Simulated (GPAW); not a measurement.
# In2STe monolayer: simulated STM images, part 2 of 2

Wanted: filled- and empty-state images of In2STe monolayer, with its work function.

GPAW 26.7.0; GPAW, PAW setups; layer in a repeated cell with vacuum, relaxation of atoms and in-plane cell (the session's first sound run).

So far. Step 2 (Relaxation): The relaxation lowered the energy of the cell by 0.227 eV (energies extrapolated to zero smearing; the optimiser's log prints free energies). The largest force left on a free atom is 0.0051 eV/Å.

## (3) The slab's potential (continued)

Level of this step: GPAW, PAW setups; slab in vacuum (GPAW).

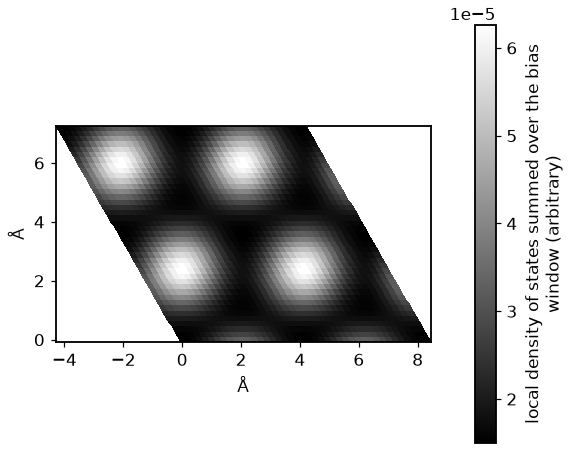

Local density of states summed over the bias window over a1 and a2. Sample bias -1 V, constant height 3.0 Å over the top atom. The cell is repeated, with its origin at the lower left corner.

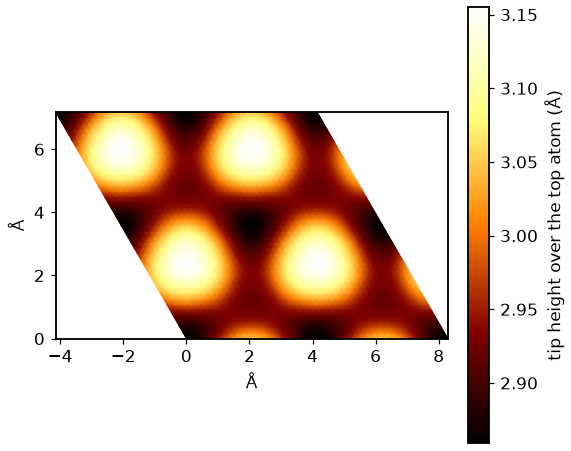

Tip height over the top atom over a1 and a2. Sample bias 1.5 V, constant current at the mean current 3.0 Å over the top atom. The cell is repeated, with its origin at the lower left corner.

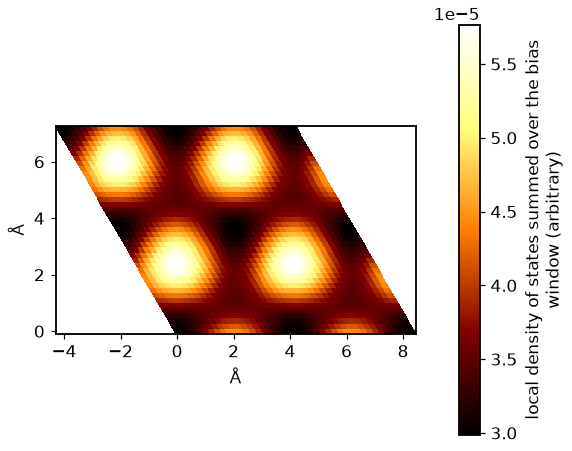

Local density of states summed over the bias window over a1 and a2. Sample bias 1.5 V, constant height 3.0 Å over the top atom. The cell is repeated, with its origin at the lower left corner.

The layer is gapped, so the Fermi level lies somewhere inside the gap, set by smearing and numerics, and these work functions are no property of the material; the band edges below the vacuum level are. The potential is flat to 2.3e-5 eV/Å where it is read, so the vacuum is wide enough.

## (4) A changed run

One more run, with changed settings.

The input, run.py:

```python
import json
import numpy as np
from ase import Atoms
from gpaw import GPAW, PW

slab = Atoms(
    ['Te', 'In', 'In', 'S'],
    positions=[
        [-0.00000, 2.39367, 9.00000],
        [-0.00000, 0.00000, 10.49765],
        [-0.00000, -0.00000, 13.31321],
        [-0.00000, 2.39367, 14.35413]],
    cell=[[4.14596, 0.0, 0.0], [-2.07298, 3.5905, 0.0], [0.0, 0.0, 23.3541]],
    pbc=[True, True, False])

slab.calc = GPAW(mode=PW(400), xc='PBE', kpts={'size': (9, 9, 1), 'gamma': True},
                 occupations={'name': 'fermi-dirac', 'width': 0.05}, nbands='160%',
                 convergence={'density': 1e-05}, maxiter=50,
                 poissonsolver={'dipolelayer': 'xy'},
                 symmetry={'tolerance': 1e-3}, txt='slab.txt')
result = {}
energy = slab.get_potential_energy()
fermi = slab.calc.get_fermi_level()
v = slab.calc.get_electrostatic_potential().mean((0, 1)) - fermi
n = slab.calc.get_pseudo_density().mean((0, 1))
L = slab.cell[2, 2]
z = np.arange(len(v)) * L / len(v)
low, high = slab.positions[:, 2].min(), slab.positions[:, 2].max()
below, above = np.interp([low - 1.0, high + 1.0], z, v)
slopes = [np.interp(x, z, np.gradient(v, z)) for x in (low - 1.0, high + 1.0)]
eps = np.array([[slab.calc.get_eigenvalues(k, s) for k in range(len(slab.calc.get_ibz_k_points()))]
                for s in range(slab.calc.get_number_of_spins())]) - fermi
top, bottom = eps[eps < 0].max(), eps[eps > 0].min()
dipole = slab.get_dipole_moment()[2]
print(f'energy {energy:.4f} eV, Fermi level {fermi:.4f} eV, dipole {dipole:.5f} e A')
print(f'potential 1.0 A off the faces, from the Fermi level: lower {below:.4f} eV, upper {above:.4f} eV')
print(f'slope of the potential there: lower {slopes[0]:.5f}, upper {slopes[1]:.5f} eV/A')
print(f'nearest levels on the mesh: {top:.4f} and {bottom:.4f} eV')
print('magnetic moment', round(slab.get_magnetic_moment(), 3))
result.update(energy=energy, fermi=fermi, dipole=dipole, below=below, above=above, slopes=slopes, edges=[top, bottom],
              z=z.tolist(), v=v.tolist(), n=n.tolist(), positions=slab.positions.tolist(),
              forces=slab.get_forces(apply_constraint=False).tolist(), moments=slab.get_magnetic_moments().tolist())
json.dump(result, open('result.json', 'w'))
```

Started as:

```
$ OMP_NUM_THREADS=1 OPENBLAS_NUM_THREADS=1 python run.py
```

Output:

```text
energy -14.1538 eV, Fermi level -1.5735 eV, dipole -0.04210 e A
potential 1.0 A off the faces, from the Fermi level: lower 1.8453 eV, upper 3.6887 eV
slope of the potential there: lower -7.91784, upper 4.82933 eV/A
nearest levels on the mesh: -0.4684 and 0.4300 eV
magnetic moment 0.0
```

Wall time 43 s (1 thread of Arm Neoverse V1, shared host); peak memory 0.25 GiB.

The run finished. A setting was moved off its sound value on purpose, so it serves as a test and not as the result.

The fault put into the input: the potential probed 1 A off the face (probe = 1.0).

## (5) Results

* work function, upper and lower face (Fermi level placed in the gap by the smearing): 5.266 and 4.757 eV
* ionisation energy from the upper face (highest filled level on the mesh): 5.73 eV
* electron affinity from the upper face (lowest empty Kohn-Sham level on the mesh): 4.84 eV
* dipole along the normal: -0.0421 e Å
* corrugation at -2 V: 0.675 Å
* corrugation at -1 V: 0.617 Å
* corrugation at 1.5 V: 0.296 Å

The corrugation at constant current is largest at -2 V, where the tip height varies by 0.68 Å over the cell. Negative sample bias images filled states, positive bias empty ones. The two faces differ by 0.51 eV, the step that the slab's dipole makes (e p/(ε0 A) gives 0.51 eV), so the dipole layer is needed. The levels nearest the Fermi level on the mesh lie 0.898 eV apart, so the slab is gapped there: the smearing puts the Fermi level inside the gap, and from either face the ionisation energy is the work function plus 0.47 eV. Both are Kohn-Sham levels on the mesh, and semilocal gaps are too small, so the affinity tends to come out too large and the ionisation energy too small. The images are of Tersoff-Hamann type: an s-wave tip, no tip-sample forces, heights closer than in a microscope. With elements this heavy, spin-orbit coupling can move band edges by tenths of an eV. The relaxation of atoms and cell ran in a fully periodic cell without the dipole layer, so the atoms of this polar layer felt a small spurious field. Biases count from a Fermi level whose place in the gap is arbitrary, so only their reach past the band edges has a meaning. The layer's cell and atoms come from the relaxation; spin-orbit coupling and temperature are left out.

[Logs are printed without paths, hosts, clocks, repeated set-up lines and the standing remarks that a program may print on its own settings, such as how far it seeks lower states.]

[Hosts, paths, dates, database ids (printed as entryN), source tags and the programs' standing remarks are cut or masked in the printed files.]
